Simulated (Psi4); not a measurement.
Coordinates of NH₂O, SMILES N[O], doublet (Å):

```xyz
4

N     -0.0170     0.0390    -0.1071
O      0.8078     0.3598     0.8213
H     -0.9827     0.3848    -0.0652
H      0.1652    -0.7949    -0.6775
```

Unscaled harmonic wavenumbers and double-harmonic intensities, BP86/cc-pVTZ in Psi4 1.11, at a geometry relaxed at this level, isolated molecule. Lorentzian lines of 16 cm⁻¹ full width. Close modes add up in the curve.

Q: Which lines are the most intense, and is the structure a minimum?

A: The most intense lines lie at 371.0 cm⁻¹ (155.1 km/mol), 1330.3 cm⁻¹ (13.1 km/mol) and 1608.8 cm⁻¹ (6.8 km/mol). It has no imaginary mode, so it is a minimum.

| cm⁻¹ | km/mol |
| --- | --- |
| 371.0 | 155.1 |
| 1230.1 | 2.0 |
| 1330.3 | 13.1 |
| 1608.8 | 6.8 |
| 3269.2 | 5.4 |
| 3378.6 | 0.3 |

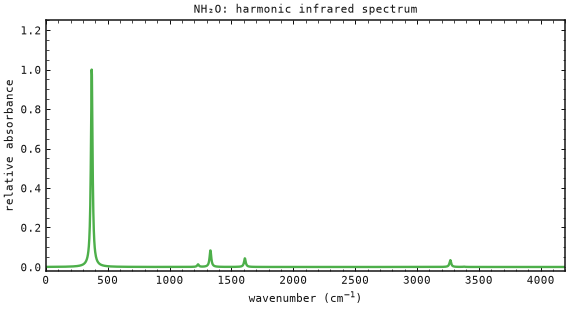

Timing: the Psi4 run behind this (4 atoms in its input) took 78 s of wall time on one thread of AMD EPYC 9R45 (Zen 5). Command: `psi4 job.in job.out -n 1`. The host was shared, so the time is rough.
